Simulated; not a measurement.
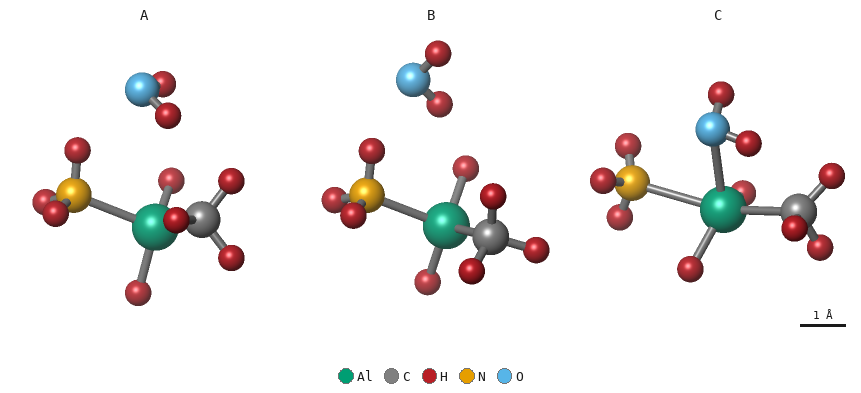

3 geometries from one relaxation of CH₁₀AlNO (started from a transition state, displaced along its imaginary mode), in shuffled order. The picture is a ball-and-stick view, seen at a tilt.

Computed with RKS PBE0-D4/def2-TZVP. Set-up: force threshold 0.005 eV/Å; at most 200 steps.

**Order the frames from highest to lowest energy.**

C, A, B. They are steps 0, 15, 50, at +23.1 kcal/mol, +2.94 kcal/mol relative to the last. After 45 accepted moves (50 points after the start) the energy has fallen by 23.1 kcal/mol. Largest force component: 3.1 eV/Å at the start, 0.0044 eV/Å at the end. The line search rejected the trial steps at points 19, 23, 28, 31, 49 of the run, counted from 0. The forces were under the threshold at step 47 (counted from 0), but the run went on from there. An H atom moves most after the best rigid fit: 2.31 Å. Largest moves by element: H 2.31 Å, O 1.65 Å, N 1.03 Å, C 0.75 Å, Al 0.61 Å. Among the contacts that change: Al–H 2.089 → 3.998 Å, Al–O 2.130 → 3.411 Å, Al–N 2.250 → 2.040 Å, Al–C 2.034 → 1.972 Å. Bonds break, among them: Al–O (2.13 → 3.41 Å). Bond angles that change, for instance: C–Al–N 159.3° → 102.8°, H–Al–N 82.8° → 102.2°, C–Al–H 102.5° → 119.5°.

The PBE0-D4/def2-TZVP run behind this (14 atoms in its input) took 81 s of wall time on 8 threads of Arm Neoverse V1. Command: `dft run in.yaml --threads 8 --pin off --events-out ev --progress --plain --max-ram 19148MiB`. The host was shared, so the time is rough. The program was a development build.
